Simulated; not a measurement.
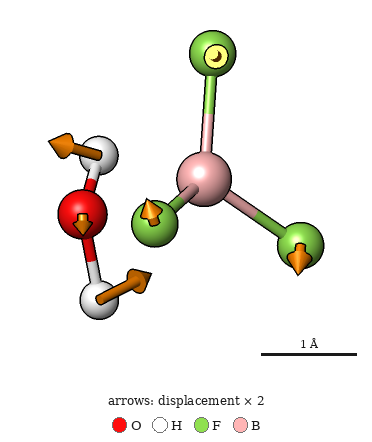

This is a relaxation of BH$_{2}$OF$_{3}$ (coarse preliminary run). The starting structure is drawn; orange arrows show the displacements, 2 times their true length. The two geometries are superimposed by the best rigid fit.

A ball-and-stick model, seen from a free direction.

All numbers below come from RKS PBE-D4/def2-SVP.

Input file:
```yaml
crystal:
  periodic: [false, false, false]
  atoms:
    - {symbol: O, position_ang: [-0.167100, -0.270500, -1.031200]}
    - {symbol: H, position_ang: [-0.493900, 0.573600, -1.370800]}
    - {symbol: H, position_ang: [0.737800, -0.416600, -1.336000]}
    - {symbol: F, position_ang: [-0.078100, -1.247800, 1.227300]}
    - {symbol: B, position_ang: [-0.041200, -0.013100, 0.749500]}
    - {symbol: F, position_ang: [1.144600, 0.613500, 0.797900]}
    - {symbol: F, position_ang: [-1.102200, 0.760800, 0.963400]}
basis:
  gaussian: {orbitals: def2-SVP}
hamiltonian: {xc: pbe, dispersion: d4}
relax: {f_tol: 0.03, max_steps: 250}
```

Command:
```bash
dft run in.yaml --threads 4 --pin off --events-out ev --progress --plain --max-ram 9574MiB
```

Q: Which element moves most?

A: Hydrogen: up to 0.40 Å, against 0.19 Å for fluorine.

Q: What did the optimiser do to the structure, and how much energy did it gain?

A: Over 8 geometry steps the energy falls by 2.00 kcal/mol. The largest force component goes from 1.2 to 0.0042 eV/Å. The largest move after the best rigid fit is that of H3, 0.40 Å. Largest moves by element: H 0.40 Å, F 0.19 Å, O 0.12 Å, B 0.04 Å. Near-neighbour distances that change, for instance: B5–F7 1.331 → 1.365 Å, B5–F6 1.342 → 1.365 Å, F4–B5 1.324 → 1.347 Å, O1–H2 0.967 → 0.980 Å. Bond angles that change, for instance: H2–O1–H3 109.7° → 105.4°. The run took 3.1 s on 4 threads of Intel Xeon 6975P-C, on a shared host.
